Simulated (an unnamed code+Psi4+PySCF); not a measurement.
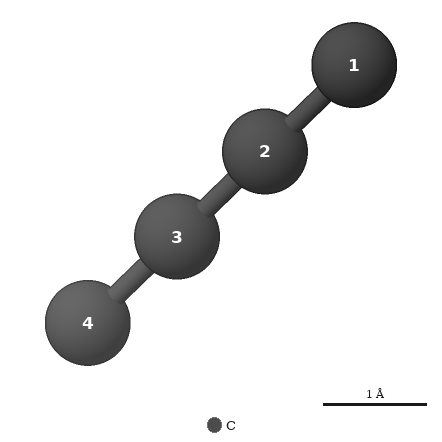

Source: calculation with the unnamed code+Psi4+PySCF.

Numbered structure. Geometry: a fixed input geometry, not necessarily a minimum.

Give these bond angles: C1–C2–C3.

```tsv
angle	degrees
C1–C2–C3	180.0
```
